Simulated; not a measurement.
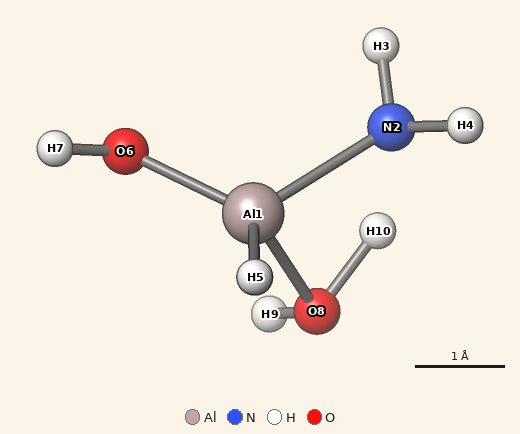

Fig. 1: The starting structure (ball-and-stick view, seen at a tilt; atoms are numbered from 1 in the order of the input). Sticks mark near contacts.

# Run report: AlNH$_{6}$O$_{2}$, molecular dynamics (part 1 of 5)

The run: molecular dynamics of AlNH$_{6}$O$_{2}$. Method and program: RKS B3LYP/6-31G*.

It belongs to a series of runs on one base structure; here: dynamics from the highest image of the converged band. Figures and captions count atoms from 1; the log counts them from 0 in places.

Input:
```yaml
crystal:
  periodic: [false, false, false]
  atoms:
    - { symbol: Al, position_ang: [-0.109485, 0.163006, 0.222299] }
    - { symbol: "N", position_ang: [-0.013834, 0.14141, 2.135526] }
    - { symbol: H, position_ang: [-0.761373, -0.311848, 2.655459] }
    - { symbol: H, position_ang: [0.865354, -0.044163, 2.611266] }
    - { symbol: H, position_ang: [1.206115, -0.18013, -0.596437] }
    - { symbol: O, position_ang: [-1.685365, -0.290517, -0.337798] }
    - { symbol: H, position_ang: [-1.759806, -0.842378, -1.124871] }
    - { symbol: O, position_ang: [-0.253341, 2.039874, 0.676623] }
    - { symbol: H, position_ang: [-1.121282, 2.438775, 0.499037] }
    - { symbol: H, position_ang: [-0.234883, 1.51577, 1.687298] }
basis:
  gaussian: { orbitals: "6-31G*" }
hamiltonian:
  xc: b3lyp
md:
  timestep: 0.5
  n_steps: 200
  ensemble: nve
  temperature: 100.0
  initial_velocities: maxwell_boltzmann
  seed: 10758
```

Machine: 1 thread of Arm Neoverse V1, 24 GiB of memory available, shared host.

Run as:
```bash
dft run input.yaml --threads 1 --pin off --max-ram 2048MiB --backend cpu --events-out ev --progress --plain --runs-dir out
```

The program's output:
```
Engine: dft, aarch64-unknown-linux-gnu
Functional definition: B3LYP
  parameter a0 = 0.2
  parameter ax = 0.72
  parameter ac = 0.81
  exchange = (1 - a0 - ax)*slater_x + ax*b88_x + a0*exact_x
  correlation = (1 - ac)*vwn_rpa_c + ac*lyp_c
807 factors; integrals over basis functions are off by at most 6.2e-4 eV
mean field evaluation 1: about -12268.7336 eV, gradient 8.5e1 eV
mean field evaluation 2: about -12247.1456 eV, gradient 1.3e2 eV
mean field evaluation 4: about -12281.2574 eV, gradient 7.6e0 eV
mean field evaluation 8: about -12281.3681 eV, gradient 3.0e-2 eV
mean field -12281.36807933 eV, -451.3319523050 hartree, gradient 6.2e-5 eV, S^2 0.000000; 0 other end points of the search recorded, 0 dependent functions left out
the calculation of the forces begins
reference -12281.36833325 eV, -451.3319616364 hartree; 21, 21 occupied and 55, 55 virtual orbitals, 807 factors
md step     0: t =     0.00 fs  T =   100.0 K  F+E_penalty+E_count = -12281.36807933 eV  E_kin = 0.103408 eV  conserved = -12281.26467133 eV  (24 SCF iters)
these checks for a lower state are left out or cut short: starts, cluster_reference, orbital_swaps, neighbouring_geometries, increment
807 factors; integrals over basis functions are off by at most 6.1e-4 eV
mean field evaluation 16: about -12281.3548 eV, gradient 1.1e-3 eV
mean field -12281.36397824 eV, -451.3318015927 hartree, gradient 8.1e-5 eV, S^2 0.000000; 0 other end points of the search recorded, 0 dependent functions left out
the calculation of the forces begins
reference -12281.36423224 eV, -451.3318109272 hartree; 21, 21 occupied and 55, 55 virtual orbitals, 807 factors
md step     1: t =     0.50 fs  T =    96.2 K  F+E_penalty+E_count = -12281.36397824 eV  E_kin = 0.099434 eV  conserved = -12281.26454394 eV  (26 SCF iters)
[... from here on the SCF iterations and repeated set-up lines of each step are left out, up to the last step ...]
md step     2: t =     1.00 fs  T =    86.0 K  F+E_penalty+E_count = -12281.35318461 eV  E_kin = 0.088910 eV  conserved = -12281.26427433 eV  (26 SCF iters)
md step     3: t =     1.50 fs  T =    73.4 K  F+E_penalty+E_count = -12281.33983234 eV  E_kin = 0.075851 eV  conserved = -12281.26398178 eV  (23 SCF iters)
md step     4: t =     2.00 fs  T =    62.6 K  F+E_penalty+E_count = -12281.32847846 eV  E_kin = 0.064706 eV  conserved = -12281.26377276 eV  (23 SCF iters)
md step     5: t =     2.50 fs  T =    56.8 K  F+E_penalty+E_count = -12281.32240555 eV  E_kin = 0.058693 eV  conserved = -12281.26371298 eV  (23 SCF iters)
md step     6: t =     3.00 fs  T =    56.8 K  F+E_penalty+E_count = -12281.32255822 eV  E_kin = 0.058742 eV  conserved = -12281.26381659 eV  (23 SCF iters)
md step     7: t =     3.50 fs  T =    61.2 K  F+E_penalty+E_count = -12281.32731470 eV  E_kin = 0.063270 eV  conserved = -12281.26404428 eV  (23 SCF iters)
md step     8: t =     4.00 fs  T =    66.6 K  F+E_penalty+E_count = -12281.33312898 eV  E_kin = 0.068820 eV  conserved = -12281.26430913 eV  (26 SCF iters)
md step     9: t =     4.50 fs  T =    69.1 K  F+E_penalty+E_count = -12281.33593551 eV  E_kin = 0.071441 eV  conserved = -12281.26449430 eV  (26 SCF iters)
md step    10: t =     5.00 fs  T =    66.2 K  F+E_penalty+E_count = -12281.33298427 eV  E_kin = 0.068489 eV  conserved = -12281.26449559 eV  (26 SCF iters)
md step    11: t =     5.50 fs  T =    58.1 K  F+E_penalty+E_count = -12281.32441498 eV  E_kin = 0.060131 eV  conserved = -12281.26428400 eV  (25 SCF iters)
md step    12: t =     6.00 fs  T =    48.0 K  F+E_penalty+E_count = -12281.31361781 eV  E_kin = 0.049664 eV  conserved = -12281.26395348 eV  (24 SCF iters)
md step    13: t =     6.50 fs  T =    40.7 K  F+E_penalty+E_count = -12281.30572837 eV  E_kin = 0.042036 eV  conserved = -12281.26369254 eV  (23 SCF iters)
md step    14: t =     7.00 fs  T =    39.7 K  F+E_penalty+E_count = -12281.30475017 eV  E_kin = 0.041084 eV  conserved = -12281.26366659 eV  (22 SCF iters)
md step    15: t =     7.50 fs  T =    45.6 K  F+E_penalty+E_count = -12281.31107867 eV  E_kin = 0.047185 eV  conserved = -12281.26389388 eV  (22 SCF iters)
md step    16: t =     8.00 fs  T =    55.1 K  F+E_penalty+E_count = -12281.32122274 eV  E_kin = 0.056988 eV  conserved = -12281.26423465 eV  (23 SCF iters)
md step    17: t =     8.50 fs  T =    63.2 K  F+E_penalty+E_count = -12281.32989016 eV  E_kin = 0.065391 eV  conserved = -12281.26449920 eV  (26 SCF iters)
md step    18: t =     9.00 fs  T =    66.1 K  F+E_penalty+E_count = -12281.33287383 eV  E_kin = 0.068306 eV  conserved = -12281.26456819 eV  (25 SCF iters)
md step    19: t =     9.50 fs  T =    62.4 K  F+E_penalty+E_count = -12281.32894034 eV  E_kin = 0.064504 eV  conserved = -12281.26443655 eV  (25 SCF iters)
md step    20: t =    10.00 fs  T =    54.0 K  F+E_penalty+E_count = -12281.31999320 eV  E_kin = 0.055810 eV  conserved = -12281.26418326 eV  (26 SCF iters)
md step    21: t =    10.50 fs  T =    44.5 K  F+E_penalty+E_count = -12281.30989654 eV  E_kin = 0.045979 eV  conserved = -12281.26391752 eV  (22 SCF iters)
md step    22: t =    11.00 fs  T =    37.8 K  F+E_penalty+E_count = -12281.30277450 eV  E_kin = 0.039040 eV  conserved = -12281.26373471 eV  (22 SCF iters)
md step    23: t =    11.50 fs  T =    36.5 K  F+E_penalty+E_count = -12281.30148730 eV  E_kin = 0.037794 eV  conserved = -12281.26369289 eV  (22 SCF iters)
md step    24: t =    12.00 fs  T =    41.5 K  F+E_penalty+E_count = -12281.30669390 eV  E_kin = 0.042891 eV  conserved = -12281.26380288 eV  (23 SCF iters)
md step    25: t =    12.50 fs  T =    50.9 K  F+E_penalty+E_count = -12281.31668194 eV  E_kin = 0.052656 eV  conserved = -12281.26402607 eV  (25 SCF iters)
md step    26: t =    13.00 fs  T =    61.6 K  F+E_penalty+E_count = -12281.32800064 eV  E_kin = 0.063721 eV  conserved = -12281.26427977 eV  (25 SCF iters)
md step    27: t =    13.50 fs  T =    69.9 K  F+E_penalty+E_count = -12281.33678840 eV  E_kin = 0.072331 eV  conserved = -12281.26445718 eV  (26 SCF iters)
md step    28: t =    14.00 fs  T =    73.5 K  F+E_penalty+E_count = -12281.34044089 eV  E_kin = 0.075970 eV  conserved = -12281.26447065 eV  (25 SCF iters)
md step    29: t =    14.50 fs  T =    72.2 K  F+E_penalty+E_count = -12281.33892263 eV  E_kin = 0.074613 eV  conserved = -12281.26430952 eV  (26 SCF iters)
md step    30: t =    15.00 fs  T =    68.5 K  F+E_penalty+E_count = -12281.33486363 eV  E_kin = 0.070794 eV  conserved = -12281.26406935 eV  (26 SCF iters)
md step    31: t =    15.50 fs  T =    65.9 K  F+E_penalty+E_count = -12281.33205976 eV  E_kin = 0.068155 eV  conserved = -12281.26390515 eV  (26 SCF iters)
md step    32: t =    16.00 fs  T =    66.9 K  F+E_penalty+E_count = -12281.33312849 eV  E_kin = 0.069208 eV  conserved = -12281.26392064 eV  (26 SCF iters)
md step    33: t =    16.50 fs  T =    71.4 K  F+E_penalty+E_count = -12281.33794681 eV  E_kin = 0.073856 eV  conserved = -12281.26409038 eV  (25 SCF iters)
md step    34: t =    17.00 fs  T =    77.1 K  F+E_penalty+E_count = -12281.34400301 eV  E_kin = 0.079713 eV  conserved = -12281.26428984 eV  (29 SCF iters)
md step    35: t =    17.50 fs  T =    81.1 K  F+E_penalty+E_count = -12281.34824218 eV  E_kin = 0.083846 eV  conserved = -12281.26439662 eV  (28 SCF iters)
md step    36: t =    18.00 fs  T =    81.8 K  F+E_penalty+E_count = -12281.34893984 eV  E_kin = 0.084574 eV  conserved = -12281.26436553 eV  (29 SCF iters)
md step    37: t =    18.50 fs  T =    79.5 K  F+E_penalty+E_count = -12281.34645517 eV  E_kin = 0.082222 eV  conserved = -12281.26423357 eV  (29 SCF iters)
md step    38: t =    19.00 fs  T =    76.1 K  F+E_penalty+E_count = -12281.34273030 eV  E_kin = 0.078653 eV  conserved = -12281.26407743 eV  (25 SCF iters)
md step    39: t =    19.50 fs  T =    73.7 K  F+E_penalty+E_count = -12281.34013538 eV  E_kin = 0.076168 eV  conserved = -12281.26396777 eV  (25 SCF iters)
md step    40: t =    20.00 fs  T =    73.9 K  F+E_penalty+E_count = -12281.34036419 eV  E_kin = 0.076422 eV  conserved = -12281.26394267 eV  (23 SCF iters)
md step    41: t =    20.50 fs  T =    77.2 K  F+E_penalty+E_count = -12281.34380020 eV  E_kin = 0.079794 eV  conserved = -12281.26400626 eV  (22 SCF iters)
md step    42: t =    21.00 fs  T =    82.5 K  F+E_penalty+E_count = -12281.34942676 eV  E_kin = 0.085292 eV  conserved = -12281.26413511 eV  (23 SCF iters)
md step    43: t =    21.50 fs  T =    87.9 K  F+E_penalty+E_count = -12281.35519724 eV  E_kin = 0.090912 eV  conserved = -12281.26428502 eV  (25 SCF iters)
md step    44: t =    22.00 fs  T =    91.3 K  F+E_penalty+E_count = -12281.35876623 eV  E_kin = 0.094372 eV  conserved = -12281.26439441 eV  (26 SCF iters)
md step    45: t =    22.50 fs  T =    91.0 K  F+E_penalty+E_count = -12281.35847488 eV  E_kin = 0.094073 eV  conserved = -12281.26440148 eV  (26 SCF iters)
md step    46: t =    23.00 fs  T =    87.1 K  F+E_penalty+E_count = -12281.35430141 eV  E_kin = 0.090024 eV  conserved = -12281.26427770 eV  (25 SCF iters)
md step    47: t =    23.50 fs  T =    81.4 K  F+E_penalty+E_count = -12281.34825017 eV  E_kin = 0.084186 eV  conserved = -12281.26406397 eV  (23 SCF iters)
md step    48: t =    24.00 fs  T =    77.2 K  F+E_penalty+E_count = -12281.34367437 eV  E_kin = 0.079807 eV  conserved = -12281.26386750 eV  (23 SCF iters)
md step    49: t =    24.50 fs  T =    77.2 K  F+E_penalty+E_count = -12281.34362483 eV  E_kin = 0.079825 eV  conserved = -12281.26379970 eV  (22 SCF iters)
md step    50: t =    25.00 fs  T =    82.5 K  F+E_penalty+E_count = -12281.34916914 eV  E_kin = 0.085272 eV  conserved = -12281.26389673 eV  (23 SCF iters)
md step    51: t =    25.50 fs  T =    91.6 K  F+E_penalty+E_count = -12281.35883474 eV  E_kin = 0.094735 eV  conserved = -12281.26409956 eV  (23 SCF iters)
md step    52: t =    26.00 fs  T =   101.7 K  F+E_penalty+E_count = -12281.36947561 eV  E_kin = 0.105168 eV  conserved = -12281.26430758 eV  (26 SCF iters)
md step    53: t =    26.50 fs  T =   109.6 K  F+E_penalty+E_count = -12281.37780771 eV  E_kin = 0.113365 eV  conserved = -12281.26444249 eV  (25 SCF iters)
md step    54: t =    27.00 fs  T =   113.3 K  F+E_penalty+E_count = -12281.38166198 eV  E_kin = 0.117191 eV  conserved = -12281.26447067 eV  (26 SCF iters)
md step    55: t =    27.50 fs  T =   112.3 K  F+E_penalty+E_count = -12281.38056085 eV  E_kin = 0.116167 eV  conserved = -12281.26439401 eV  (26 SCF iters)
md step    56: t =    28.00 fs  T =   107.8 K  F+E_penalty+E_count = -12281.37570651 eV  E_kin = 0.111467 eV  conserved = -12281.26423933 eV  (25 SCF iters)
md step    57: t =    28.50 fs  T =   102.0 K  F+E_penalty+E_count = -12281.36953615 eV  E_kin = 0.105480 eV  conserved = -12281.26405624 eV  (29 SCF iters)
md step    58: t =    29.00 fs  T =    97.7 K  F+E_penalty+E_count = -12281.36491107 eV  E_kin = 0.101000 eV  conserved = -12281.26391146 eV  (22 SCF iters)
md step    59: t =    29.50 fs  T =    96.9 K  F+E_penalty+E_count = -12281.36406613 eV  E_kin = 0.100199 eV  conserved = -12281.26386754 eV  (22 SCF iters)
md step    60: t =    30.00 fs  T =   100.3 K  F+E_penalty+E_count = -12281.36765922 eV  E_kin = 0.103709 eV  conserved = -12281.26395040 eV  (24 SCF iters)
md step    61: t =    30.50 fs  T =   106.6 K  F+E_penalty+E_count = -12281.37440678 eV  E_kin = 0.110282 eV  conserved = -12281.26412508 eV  (24 SCF iters)
md step    62: t =    31.00 fs  T =   113.5 K  F+E_penalty+E_count = -12281.38164921 eV  E_kin = 0.117347 eV  conserved = -12281.26430240 eV  (29 SCF iters)
md step    63: t =    31.50 fs  T =   118.3 K  F+E_penalty+E_count = -12281.38671443 eV  E_kin = 0.122329 eV  conserved = -12281.26438510 eV  (28 SCF iters)
md step    64: t =    32.00 fs  T =   119.9 K  F+E_penalty+E_count = -12281.38836948 eV  E_kin = 0.124037 eV  conserved = -12281.26433265 eV  (28 SCF iters)
md step    65: t =    32.50 fs  T =   119.1 K  F+E_penalty+E_count = -12281.38739861 eV  E_kin = 0.123200 eV  conserved = -12281.26419827 eV  (28 SCF iters)
md step    66: t =    33.00 fs  T =   117.7 K  F+E_penalty+E_count = -12281.38579539 eV  E_kin = 0.121702 eV  conserved = -12281.26409322 eV  (28 SCF iters)
md step    67: t =    33.50 fs  T =   117.0 K  F+E_penalty+E_count = -12281.38512196 eV  E_kin = 0.121028 eV  conserved = -12281.26409374 eV  (27 SCF iters)
md step    68: t =    34.00 fs  T =   117.2 K  F+E_penalty+E_count = -12281.38538948 eV  E_kin = 0.121214 eV  conserved = -12281.26417596 eV  (27 SCF iters)
md step    69: t =    34.50 fs  T =   117.1 K  F+E_penalty+E_count = -12281.38538401 eV  E_kin = 0.121135 eV  conserved = -12281.26424881 eV  (27 SCF iters)
md step    70: t =    35.00 fs  T =   115.8 K  F+E_penalty+E_count = -12281.38398383 eV  E_kin = 0.119740 eV  conserved = -12281.26424353 eV  (28 SCF iters)
md step    71: t =    35.50 fs  T =   113.2 K  F+E_penalty+E_count = -12281.38119666 eV  E_kin = 0.117033 eV  conserved = -12281.26416322 eV  (29 SCF iters)
md step    72: t =    36.00 fs  T =   110.3 K  F+E_penalty+E_count = -12281.37816301 eV  E_kin = 0.114101 eV  conserved = -12281.26406153 eV  (22 SCF iters)
md step    73: t =    36.50 fs  T =   108.7 K  F+E_penalty+E_count = -12281.37638913 eV  E_kin = 0.112396 eV  conserved = -12281.26399300 eV  (22 SCF iters)
md step    74: t =    37.00 fs  T =   109.2 K  F+E_penalty+E_count = -12281.37691666 eV  E_kin = 0.112932 eV  conserved = -12281.26398501 eV  (22 SCF iters)
md step    75: t =    37.50 fs  T =   112.0 K  F+E_penalty+E_count = -12281.37987479 eV  E_kin = 0.115837 eV  conserved = -12281.26403818 eV  (29 SCF iters)
md step    76: t =    38.00 fs  T =   116.3 K  F+E_penalty+E_count = -12281.38444842 eV  E_kin = 0.120312 eV  conserved = -12281.26413687 eV  (29 SCF iters)
md step    77: t =    38.50 fs  T =   120.8 K  F+E_penalty+E_count = -12281.38912209 eV  E_kin = 0.124867 eV  conserved = -12281.26425498 eV  (28 SCF iters)
md step    78: t =    39.00 fs  T =   123.5 K  F+E_penalty+E_count = -12281.39210864 eV  E_kin = 0.127753 eV  conserved = -12281.26435540 eV  (24 SCF iters)
md step    79: t =    39.50 fs  T =   123.4 K  F+E_penalty+E_count = -12281.39194969 eV  E_kin = 0.127557 eV  conserved = -12281.26439242 eV  (28 SCF iters)
md step    80: t =    40.00 fs  T =   119.8 K  F+E_penalty+E_count = -12281.38822656 eV  E_kin = 0.123900 eV  conserved = -12281.26432689 eV  (29 SCF iters)
md step    81: t =    40.50 fs  T =   114.1 K  F+E_penalty+E_count = -12281.38212864 eV  E_kin = 0.117972 eV  conserved = -12281.26415616 eV  (29 SCF iters)
md step    82: t =    41.00 fs  T =   108.8 K  F+E_penalty+E_count = -12281.37642528 eV  E_kin = 0.112482 eV  conserved = -12281.26394285 eV  (29 SCF iters)
md step    83: t =    41.50 fs  T =   107.0 K  F+E_penalty+E_count = -12281.37444931 eV  E_kin = 0.110643 eV  conserved = -12281.26380680 eV  (23 SCF iters)
md step    84: t =    42.00 fs  T =   110.6 K  F+E_penalty+E_count = -12281.37826985 eV  E_kin = 0.114413 eV  conserved = -12281.26385690 eV  (23 SCF iters)
md step    85: t =    42.50 fs  T =   118.9 K  F+E_penalty+E_count = -12281.38709107 eV  E_kin = 0.122992 eV  conserved = -12281.26409918 eV  (23 SCF iters)
md step    86: t =    43.00 fs  T =   128.4 K  F+E_penalty+E_count = -12281.39720205 eV  E_kin = 0.132792 eV  conserved = -12281.26441015 eV  (30 SCF iters)
md step    87: t =    43.50 fs  T =   134.6 K  F+E_penalty+E_count = -12281.40383469 eV  E_kin = 0.139217 eV  conserved = -12281.26461755 eV  (29 SCF iters)
md step    88: t =    44.00 fs  T =   134.5 K  F+E_penalty+E_count = -12281.40374548 eV  E_kin = 0.139125 eV  conserved = -12281.26462053 eV  (30 SCF iters)
md step    89: t =    44.50 fs  T =   128.0 K  F+E_penalty+E_count = -12281.39677743 eV  E_kin = 0.132337 eV  conserved = -12281.26444049 eV  (29 SCF iters)
md step    90: t =    45.00 fs  T =   117.4 K  F+E_penalty+E_count = -12281.38560524 eV  E_kin = 0.121424 eV  conserved = -12281.26418079 eV  (29 SCF iters)
md step    91: t =    45.50 fs  T =   106.6 K  F+E_penalty+E_count = -12281.37420638 eV  E_kin = 0.110255 eV  conserved = -12281.26395119 eV  (29 SCF iters)
md step    92: t =    46.00 fs  T =    99.0 K  F+E_penalty+E_count = -12281.36616471 eV  E_kin = 0.102345 eV  conserved = -12281.26381934 eV  (22 SCF iters)
md step    93: t =    46.50 fs  T =    96.5 K  F+E_penalty+E_count = -12281.36356802 eV  E_kin = 0.099762 eV  conserved = -12281.26380564 eV  (22 SCF iters)
md step    94: t =    47.00 fs  T =    99.3 K  F+E_penalty+E_count = -12281.36663299 eV  E_kin = 0.102732 eV  conserved = -12281.26390065 eV  (24 SCF iters)
md step    95: t =    47.50 fs  T =   106.1 K  F+E_penalty+E_count = -12281.37383390 eV  E_kin = 0.109755 eV  conserved = -12281.26407898 eV  (27 SCF iters)
md step    96: t =    48.00 fs  T =   114.1 K  F+E_penalty+E_count = -12281.38233222 eV  E_kin = 0.118033 eV  conserved = -12281.26429885 eV  (25 SCF iters)
md step    97: t =    48.50 fs  T =   120.1 K  F+E_penalty+E_count = -12281.38869427 eV  E_kin = 0.124200 eV  conserved = -12281.26449431 eV  (29 SCF iters)
md step    98: t =    49.00 fs  T =   121.3 K  F+E_penalty+E_count = -12281.38997049 eV  E_kin = 0.125390 eV  conserved = -12281.26458016 eV  (28 SCF iters)
md step    99: t =    49.50 fs  T =   116.6 K  F+E_penalty+E_count = -12281.38501374 eV  E_kin = 0.120527 eV  conserved = -12281.26448648 eV  (28 SCF iters)
md step   100: t =    50.00 fs  T =   107.6 K  F+E_penalty+E_count = -12281.37547872 eV  E_kin = 0.111260 eV  conserved = -12281.26421898 eV  (28 SCF iters)
md step   101: t =    50.50 fs  T =    98.4 K  F+E_penalty+E_count = -12281.36562161 eV  E_kin = 0.101723 eV  conserved = -12281.26389826 eV  (29 SCF iters)
md step   102: t =    51.00 fs  T =    93.5 K  F+E_penalty+E_count = -12281.36039526 eV  E_kin = 0.096680 eV  conserved = -12281.26371502 eV  (29 SCF iters)
md step   103: t =    51.50 fs  T =    95.5 K  F+E_penalty+E_count = -12281.36258085 eV  E_kin = 0.098781 eV  conserved = -12281.26379947 eV  (24 SCF iters)
md step   104: t =    52.00 fs  T =   103.2 K  F+E_penalty+E_count = -12281.37087848 eV  E_kin = 0.106768 eV  conserved = -12281.26411074 eV  (29 SCF iters)
md step   105: t =    52.50 fs  T =   112.3 K  F+E_penalty+E_count = -12281.38053587 eV  E_kin = 0.116075 eV  conserved = -12281.26446039 eV  (30 SCF iters)
md step   106: t =    53.00 fs  T =   117.5 K  F+E_penalty+E_count = -12281.38616259 eV  E_kin = 0.121511 eV  conserved = -12281.26465176 eV  (29 SCF iters)
md step   107: t =    53.50 fs  T =   116.1 K  F+E_penalty+E_count = -12281.38470313 eV  E_kin = 0.120097 eV  conserved = -12281.26460651 eV  (29 SCF iters)
md step   108: t =    54.00 fs  T =   108.6 K  F+E_penalty+E_count = -12281.37669663 eV  E_kin = 0.112314 eV  conserved = -12281.26438225 eV  (29 SCF iters)
md step   109: t =    54.50 fs  T =    98.0 K  F+E_penalty+E_count = -12281.36548471 eV  E_kin = 0.101381 eV  conserved = -12281.26410419 eV  (30 SCF iters)
md step   110: t =    55.00 fs  T =    88.4 K  F+E_penalty+E_count = -12281.35533458 eV  E_kin = 0.091450 eV  conserved = -12281.26388471 eV  (29 SCF iters)
md step   111: t =    55.50 fs  T =    83.1 K  F+E_penalty+E_count = -12281.34967732 eV  E_kin = 0.085892 eV  conserved = -12281.26378482 eV  (22 SCF iters)
```

Cost: the B3LYP/6-31G* dynamics run behind this (10 atoms in its input) needed 11 min of wall time on one thread of Arm Neoverse V1. The machine was shared, and the program was a development build.
